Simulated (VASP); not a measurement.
# Which face does Cd expose?, part 2 of 3

Aim: compare the low-index faces of Cd at one level of theory.

VASP 6.6.1; PBE; plane waves and PAW (Cd).

So far. Step 3 (The bulk reference, job self-consistent run, k-mesh …): The run ends at a pressure of 0.63 GPa.

## 4. Surface relaxation, 8 atoms, face Cd(0001)

System of this step: Cd(0001). The cell holds 8 atoms: 8 Cd. Its edges and angles: a = 3.005 Å, b = 3.005 Å, c = 35.273 Å, α = 90.0°, β = 90.0°, γ = 60.0°. It derives from Cd. 8 layers of hcp Cd, cut at this functional's lattice. Vacuum lies along c.

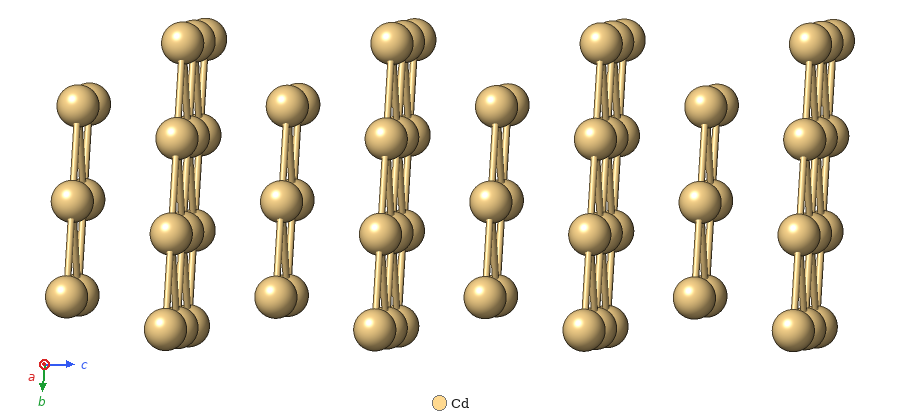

The cell of this step (cadmium orange). 2×3×1 cells are drawn. Some periodic images of atoms are drawn too.

All atoms relax at the fixed cell.

Input file INCAR:

```
SYSTEM = Cd
PREC = Normal
ENCUT = 320
EDIFF = 1E-05
NELM = 120
ISMEAR = 1
SIGMA = 0.15
LREAL = .FALSE.
ALGO = Fast
GGA = PE
NBANDS = 59
LORBIT = 11
LWAVE = .FALSE.
LCHARG = .FALSE.
KPAR = 4
IBRION = 2
NSW = 40
ISIF = 2
EDIFFG = -0.03
POTIM = 0.4
MAXMIX = 40
```

Input file POSCAR:

```
Cd
1.0
    3.0047528773      0.0000000000      0.0000000000
    1.5023764386      2.6021923238      0.0000000000
    0.0000000000      0.0000000000     35.2729909441
Cd
8
Direct
    0.6666666700      0.6666666700      0.2126272800
    0.0000000000      0.0000000000      0.2947337700
    0.6666666700      0.6666666700      0.3768402600
    0.0000000000      0.0000000000      0.4589467500
    0.6666666700      0.6666666700      0.5410532500
    0.0000000000      0.0000000000      0.6231597400
    0.6666666700      0.6666666700      0.7052662300
    0.0000000000      0.0000000000      0.7873727200
```

Input file KPOINTS:

```
Automatic mesh
0
Gamma
12 12 1
0 0 0
```

The projector-augmented-wave data sets are Cd (PBE family, release 64).

On the command line:

```console
mpirun -np 4 vasp_std
```

Log:

```text
[banner, memory and clock lines left out]
running    4 mpi-ranks, on    1 nodes
 distrk:  each k-point on    1 cores,    4 groups
 distr:  one band on    1 cores,    1 groups

 POSCAR found type information on POSCAR Cd
 POSCAR found :  1 types and       8 ions
 LDA part: xc-table for (Slater+PW92), standard interpolation
 POSCAR, INCAR and KPOINTS ok, starting setup
 FFT: planning ... GRIDC
 FFT: planning ... GRID_SOFT
 FFT: planning ... GRID
 WAVECAR not read
 entering main loop
       N       E                     dE             d eps       ncg     rms          rms(c)
DAV:   1     0.553323037634E+03    0.55332E+03   -0.38564E+04  2442   0.104E+03
DAV:   2     0.111384967081E+02   -0.54218E+03   -0.52873E+03  2399   0.336E+02
DAV:   3    -0.605257000795E+01   -0.17191E+02   -0.17048E+02  2475   0.665E+01
DAV:   4    -0.615034426443E+01   -0.97774E-01   -0.97528E-01  2447   0.424E+00
DAV:   5    -0.615180383511E+01   -0.14596E-02   -0.14591E-02  2559   0.424E-01    0.841E+00
RMM:   6    -0.583598310866E+01    0.31582E+00   -0.96829E-01  2244   0.534E+00    0.693E+00
RMM:   7    -0.605396915087E+01   -0.21799E+00   -0.26375E-01  2249   0.192E+00    0.302E+00
RMM:   8    -0.687855192471E+01   -0.82458E+00   -0.42861E-01  2286   0.205E+00    0.390E+00
RMM:   9    -0.583181919793E+01    0.10467E+01   -0.20812E-01  2264   0.153E+00    0.711E-01
RMM:  10    -0.580586950827E+01    0.25950E-01   -0.62315E-03  2256   0.326E-01    0.321E-01
RMM:  11    -0.579972998137E+01    0.61395E-02   -0.68810E-04  2255   0.917E-02    0.186E-01
RMM:  12    -0.579794790414E+01    0.17821E-02   -0.71945E-04  2253   0.871E-02    0.465E-02
RMM:  13    -0.579787807362E+01    0.69831E-04   -0.14506E-04  2109   0.438E-02    0.159E-02
RMM:  14    -0.579786728760E+01    0.10786E-04   -0.19519E-05  1450   0.157E-02    0.743E-03
RMM:  15    -0.579787261625E+01   -0.53286E-05   -0.43729E-06  1309   0.741E-03
   1 F= -.57978726E+01 E0= -.57978608E+01  d E =-.579787E+01
 curvature:   0.00 expect dE= 0.000E+00 dE for cont linesearch  0.000E+00
 trial: gam= 0.00000 g(F)=  0.631E-04 g(S)=  0.000E+00 ort = 0.000E+00 (trialstep = 0.100E+01)
 search vector abs. value=  0.631E-04
 reached required accuracy - stopping structural energy minimisation
```

Elapsed: 13 s, on 4 MPI ranks of Intel Xeon 6975P-C (Granite Rapids), shared host; peak memory 0.92 GiB.

OUTCAR, selected parts (step 4):

```text
  LATTYP: Found a hexagonal cell.
 ALAT       =     3.0047528772
 C/A-ratio  =    11.7390655356

 Subroutine GETGRP returns: Found 12 space group operations
 (whereof  6 operations were pure point group operations)

The static configuration has the point symmetry C_3v.
 The point group associated with its full space group is D_3d.

 Found     19 irreducible k-points:

   k-points           NKPTS =     19   k-points in BZ     NKDIM =     19   number of bands    NBANDS=     59

   dimension x,y,z NGX =    14 NGY =   14 NGZ =  160
   dimension x,y,z NGXF=    28 NGYF=   28 NGZF=  320

   ENCUT  =  320.0 eV  23.52 Ry    4.85 a.u.   4.38  4.38 51.45*2*pi/ulx,y,z

   NELECT =      96.0000    total number of electrons

 E-fermi :   0.5355

 k-point     1 :       0.0000    0.0000    0.0000
  band No.  band energies     occupation
    ...
     47      -4.4522      2.00000
     48      -3.4553      2.00000
     49      -2.0118      2.00000
     50      -0.8129      2.00000
     51       0.5273      1.09165
     52       1.9170     -0.00000
     53       3.1745     -0.00000
     54       4.0308      0.00000
     55       4.1442      0.00000
     56       5.4555      0.00000
    ...

 k-point     2 :       0.0833    0.0000    0.0000
  band No.  band energies     occupation
    ...
     46      -5.2213      2.00000
     47      -4.2915      2.00000
     48      -3.3247      2.00000
     49      -1.7788      2.00000
     50      -0.6172      2.00000
     51       0.7066     -0.06850
     52       2.0857     -0.00000
     53       3.3335     -0.00000
     54       4.1885      0.00000
     55       4.3037      0.00000
    ...

  Total        0.1509348      0.1509348      0.1405004     -0.0000000      0.0000000     -0.0000000
  in kB        0.8768180      0.8768180      0.8162020     -0.0000000      0.0000000     -0.0000000
  external PRESSURE =       0.8566126 kB  Pullay stress =       0.0000000 kB

  energy-cutoff  :      320.00
  volume of cell :      275.80
      direct lattice vectors                 reciprocal lattice vectors
     3.004752877  0.000000000  0.000000000     0.332806071 -0.192145675  0.000000000
     1.502376439  2.602192324  0.000000000     0.000000000  0.384291350  0.000000000
     0.000000000  0.000000000 35.272990944     0.000000000  0.000000000  0.028350304

 POSITION                                       TOTAL-FORCE (eV/Angst)
 -----------------------------------------------------------------------------------
      3.00475      1.73479      7.50000         0.000000      0.000000     -0.005192
      0.00000      0.00000     10.39614         0.000000     -0.000000      0.002040
      3.00475      1.73479     13.29228        -0.000000     -0.000000     -0.023440
      0.00000      0.00000     16.18842        -0.000000     -0.000000     -0.015394
      3.00475      1.73479     19.08457         0.000000      0.000000      0.015394
      0.00000      0.00000     21.98071        -0.000000     -0.000000      0.023440
      3.00475      1.73479     24.87685        -0.000000      0.000000     -0.002040
      0.00000      0.00000     27.77299         0.000000      0.000000      0.005192
 -----------------------------------------------------------------------------------
    total drift:                               -0.000008     -0.000005      0.000665

  FREE ENERGIE OF THE ION-ELECTRON SYSTEM (eV)
  ---------------------------------------------------
  free  energy   TOTEN  =        -5.7978726162 eV

  energy  without entropy=       -5.7978372552  energy(sigma->0) =       -5.79786083

 total charge
# of ion       s       p       d       tot
------------------------------------------
    1        0.538   0.269   9.462  10.269
    2        0.528   0.291   9.461  10.280
    3        0.526   0.291   9.462  10.279
    4        0.529   0.287   9.463  10.279
    5        0.529   0.287   9.463  10.279
    6        0.526   0.291   9.462  10.279
    7        0.528   0.291   9.461  10.280
    8        0.538   0.269   9.462  10.269
--------------------------------------------------
tot          4.242   2.276  75.695  82.213

[... 1 part as in an earlier step ...]

[... 7 further parts left out ...]
```

CONTCAR:

```
Cd
   1.00000000000000
     3.0047528773000001    0.0000000000000000    0.0000000000000000
     1.5023764386000000    2.6021923238000002    0.0000000000000000
     0.0000000000000000    0.0000000000000000   35.2729909441000018
  Cd
     8
Direct
     0.6666666699999979    0.6666666699999979    0.2126272799999995
     0.0000000000000000    0.0000000000000000    0.2947337700000006
     0.6666666699999979    0.6666666699999979    0.3768402600000016
     0.0000000000000000    0.0000000000000000    0.4589467500000026
     0.6666666699999979    0.6666666699999979    0.5410532499999974
     0.0000000000000000    0.0000000000000000    0.6231597399999984
     0.6666666699999979    0.6666666699999979    0.7052662299999994
     0.0000000000000000    0.0000000000000000    0.7873727200000005
```

The run keeps the 12 symmetry operations of its start, so it cannot find a distortion of lower symmetry.

Hardly anything moved in the relaxation; the energy changed by under 0.2 meV an atom.

Numbers from this step:

* electronic cycles: 15
* electrons: 96
* free energy (TOTEN): -5.798 eV
* Fermi energy: 0.5355 eV

The start already met the threshold, so nothing moved, which says little where the restoring forces are soft.

## 5. Potential and states of the slab, 8 atoms, face Cd(0001)

A static run writes the electrostatic potential without exchange and correlation (LVHAR), which is flat in the vacuum and gives the level to count from. The dipole correction cancels the field that unlike faces would set up across the vacuum.

Input file INCAR:

```
SYSTEM = Cd
PREC = Normal
ENCUT = 320
EDIFF = 1E-06
NELM = 120
ISMEAR = 1
SIGMA = 0.15
LREAL = .FALSE.
ALGO = Fast
GGA = PE
NBANDS = 59
LORBIT = 11
LWAVE = .FALSE.
LCHARG = .TRUE.
KPAR = 4
IDIPOL = 3
LDIPOL = .TRUE.
DIPOL = 0.5 0.5 0.5
LVHAR = .TRUE.
LVACPOTAV = .TRUE.
NEDOS = 1500
```

POSCAR is that of step 4.

KPOINTS is that of step 4.

On the command line:

```console
mpirun -np 4 vasp_std
```

Log:

```text
[... set-up lines as in an earlier step ...]
 entering main loop
       N       E                     dE             d eps       ncg     rms          rms(c)
[... 2 cycles as in an earlier step ...]
DAV:   3    -0.605257000808E+01   -0.17191E+02   -0.17048E+02  2475   0.665E+01
DAV:   4    -0.615034426459E+01   -0.97774E-01   -0.97528E-01  2447   0.424E+00
DAV:   5    -0.615180383505E+01   -0.14596E-02   -0.14591E-02  2559   0.424E-01    0.841E+00
RMM:   6    -0.583598310867E+01    0.31582E+00   -0.96829E-01  2401   0.534E+00    0.693E+00
RMM:   7    -0.605396854234E+01   -0.21799E+00   -0.26400E-01  2503   0.192E+00    0.302E+00
RMM:   8    -0.687813778633E+01   -0.82417E+00   -0.44183E-01  2679   0.206E+00    0.389E+00
RMM:   9    -0.583154640400E+01    0.10466E+01   -0.20923E-01  2604   0.152E+00    0.710E-01
RMM:  10    -0.580582374208E+01    0.25723E-01   -0.63785E-03  2473   0.327E-01    0.320E-01
RMM:  11    -0.579972202438E+01    0.61017E-02   -0.76241E-04  2507   0.923E-02    0.186E-01
RMM:  12    -0.579795087326E+01    0.17712E-02   -0.72623E-04  2550   0.867E-02    0.474E-02
RMM:  13    -0.579787874340E+01    0.72130E-04   -0.15650E-04  2553   0.448E-02    0.159E-02
RMM:  14    -0.579786704423E+01    0.11699E-04   -0.19495E-05  2453   0.157E-02    0.755E-03
RMM:  15    -0.579787244678E+01   -0.54026E-05   -0.47466E-06  1767   0.753E-03    0.290E-03
RMM:  16    -0.579787980714E+01   -0.73604E-05   -0.18998E-06  1720   0.435E-03    0.211E-03
RMM:  17    -0.579788421257E+01   -0.44054E-05   -0.68184E-07  1628   0.244E-03    0.180E-03
RMM:  18    -0.579788788630E+01   -0.36737E-05   -0.60626E-07  1500   0.181E-03    0.145E-03
RMM:  19    -0.579788879427E+01   -0.90798E-06   -0.72039E-08   729   0.934E-04
 -----------------------------------------------------------------------------
|                                                                             |
|           W    W    AA    RRRRR   N    N  II  N    N   GGGG   !!!           |
|           W    W   A  A   R    R  NN   N  II  NN   N  G    G  !!!           |
|           W    W  A    A  R    R  N N  N  II  N N  N  G       !!!           |
|           W WW W  AAAAAA  RRRRR   N  N N  II  N  N N  G  GGG   !            |
|           WW  WW  A    A  R   R   N   NN  II  N   NN  G    G                |
|           W    W  A    A  R    R  N    N  II  N    N   GGGG   !!!           |
|                                                                             |
|     Did not find any points to average over, which means that no vacuum     |
|     field-free region was found. Please increase the size of  your cell     |
|     in the dimension of the dipole correction to obtain accurate            |
|     workfunction values.                                                    |
|                                                                             |
 -----------------------------------------------------------------------------

   1 F= -.57978888E+01 E0= -.57978762E+01  d E =-.376764E-04
```

It took 19 s on 4 MPI ranks; peak memory 0.93 GiB; 59 s of CPU time.

Parts of OUTCAR (step 5):

```text
   NELECT =      96.0000    total number of electrons

 dipolmoment           0.000000      0.000000      0.000011 electrons x Angstroem

 E-fermi :   0.5397

 k-point     1 :       0.0000    0.0000    0.0000
  band No.  band energies     occupation
    ...
     47      -4.4478      2.00000
     48      -3.4509      2.00000
     49      -2.0075      2.00000
     50      -0.8087      2.00000
     51       0.5315      1.09275
     52       1.9217     -0.00000
     53       3.1837     -0.00000
     54       4.0575      0.00000
     55       4.1337      0.00000
     56       5.4593      0.00000
    ...

  Total        0.1603935      0.1603935      0.1399328     -0.0000000      0.0000000      0.0000000
  in kB        0.9317660      0.9317660      0.8129050     -0.0000000      0.0000000      0.0000000
  external PRESSURE =       0.8921457 kB  Pullay stress =       0.0000000 kB

 POSITION                                       TOTAL-FORCE (eV/Angst)
 -----------------------------------------------------------------------------------
      3.00475      1.73479      7.50000         0.000000      0.000000     -0.005138
      0.00000      0.00000     10.39614        -0.000000     -0.000000      0.003006
      3.00475      1.73479     13.29228         0.000000      0.000000     -0.022856
      0.00000      0.00000     16.18842         0.000000      0.000000     -0.015206
      3.00475      1.73479     19.08457        -0.000000     -0.000000      0.015206
      0.00000      0.00000     21.98071        -0.000000     -0.000000      0.022856
      3.00475      1.73479     24.87685         0.000000      0.000000     -0.003006
      0.00000      0.00000     27.77299        -0.000000     -0.000000      0.005138
 -----------------------------------------------------------------------------------
    total drift:                               -0.000008     -0.000005      0.001428

  FREE ENERGIE OF THE ION-ELECTRON SYSTEM (eV)
  ---------------------------------------------------
  free  energy   TOTEN  =        -5.7978887943 eV

  energy  without entropy=       -5.7978511179  energy(sigma->0) =       -5.79787624

 vacuum level on the upper side and lower side of the slab         4.260         4.260

[... 9 parts as in an earlier step ...]

[... 8 further parts left out ...]
```

Numbers from this step:

```
electronic cycles                          : 19
Fermi energy                               : 0.5397 eV
dipole moment                              : 0, 0, 1.10e-5 e·Å
vacuum levels                              : 4.26, 4.26 eV
work functions of the upper and lower face : 3.720, 3.720 eV
```

The planar average of the electrostatic potential oscillates, so the rows of the table below give means over windows of 2.87 Å about each position, cut where the curve ends. Its maxima inside the range that stand out by 2 % of the span (Å: eV): 8.9: 1.45, 11.8: 1.41, 14.8: 1.39, 17.6: 1.37, 20.5: 1.39, 23.5: 1.41, 26.3: 1.45. Its minima: 7.5: -6.44, 10.4: -6.63, 13.3: -6.64, 16.2: -6.73, 19.1: -6.73, 21.9: -6.64, 24.9: -6.63, 27.8: -6.44.

Zero at the Fermi level. Planar average of the electrostatic potential against height; means over each step:

```csv
height (Å),planar average of the electrostatic potential (eV)
1.44,3.73
4.30,3.65
7.17,-2.39
10.04,-2.77
12.91,-2.79
15.78,-2.86
18.65,-2.86
21.52,-2.80
24.39,-2.77
27.26,-2.65
30.13,3.08
33.00,3.73
```

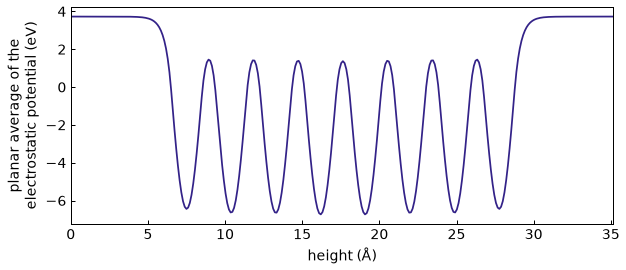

Planar average of the electrostatic potential against height.

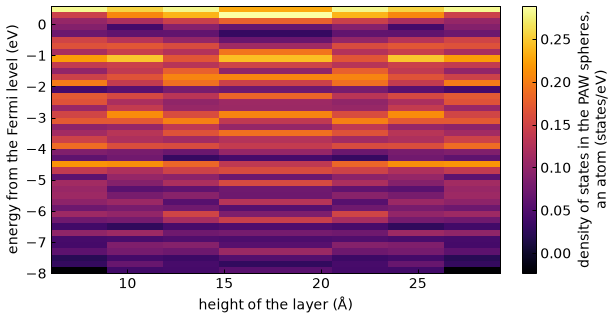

Density of states in the PAW spheres, an atom over height of the layer and energy from the Fermi level.

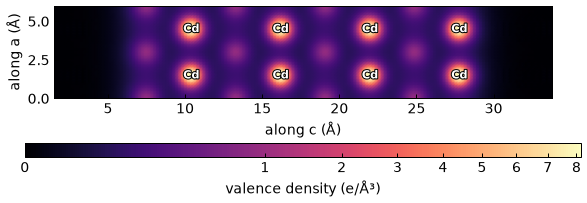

Valence density in the ca plane at fractional y = 0.000, with atoms of Cd within 0.2 Å of it. It is the smooth field of the valence electrons, not physical close to the nuclei. The map starts off the cell's origin, so that atoms lie inside it. The colour scale is stretched toward low values. The far vacuum is left out of the map.

The map of layer states is cut here 0.5 eV above the Fermi level, so it leaves out the states above that.

The vacuum level lies 3.72 eV above the Fermi level at the upper face; both faces agree, as the slab has next to no dipole.

The program found no field-free point at its default tolerance, but its printed level agrees with the flat part of the planar average.

On this mesh the fine structure of the density of states is sampling noise, and high empty states may be cut by the number of bands.

(Part 2 of 3 ends here.)

[Lines on the potential files, build, host, timing and source positions are cut from VASP's logs without a mark.]

[Logs are printed without paths, hosts, clocks, repeated set-up lines and the standing remarks that a program may print on its own settings, such as how far it seeks lower states.]

[Hosts, paths, dates, database ids (printed as entryN), source tags and the programs' standing remarks are cut or masked in the printed files.]

[Runs that stopped without an error message from VASP are left out.]

[In band tables of VASP the shares of atoms and orbitals are scaled to a sum of 1 inside the atoms' spheres.]
